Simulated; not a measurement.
# Layer-resolved density of states of Cu(110)

The density of states of Cu(110), projected onto the atoms of each layer (PBEsol, 12 × 16 k-points in the plane). Symbols along the top name the layers, the dashed line is the Fermi level. The brightest or darkest 1 % of values share one colour.

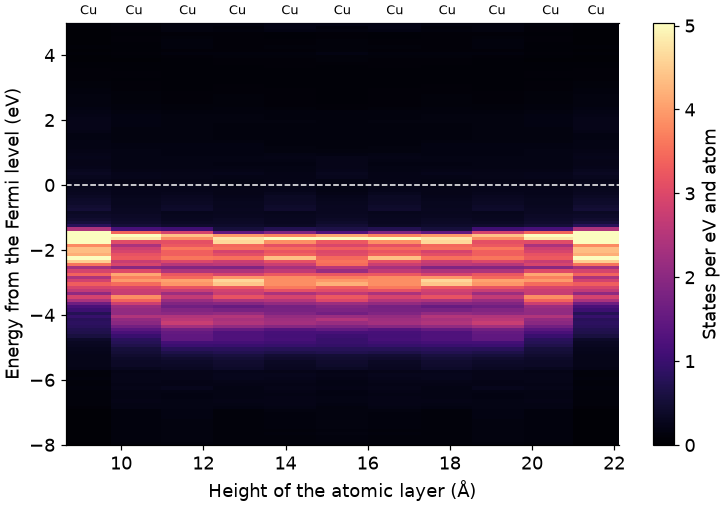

Within 1 eV of the Fermi level the lowest layer holds 0.31 states per eV and atom, the topmost 0.31 and the middle one 0.24. Of the filled states down to −8 eV, those at the surface spread less (root-mean-square width 1.11 eV) than those in the middle (1.28 eV), as atoms with fewer neighbours have narrower bands.

Values given without a source come from calculations.

Cost of the run (SCF, bands and DOS, PBEsol, Cu, 11 atoms, k-mesh 12×16×1, cutoff 420 eV): 4.5 min of wall time on 4 threads of Arm Neoverse V2, shared host.
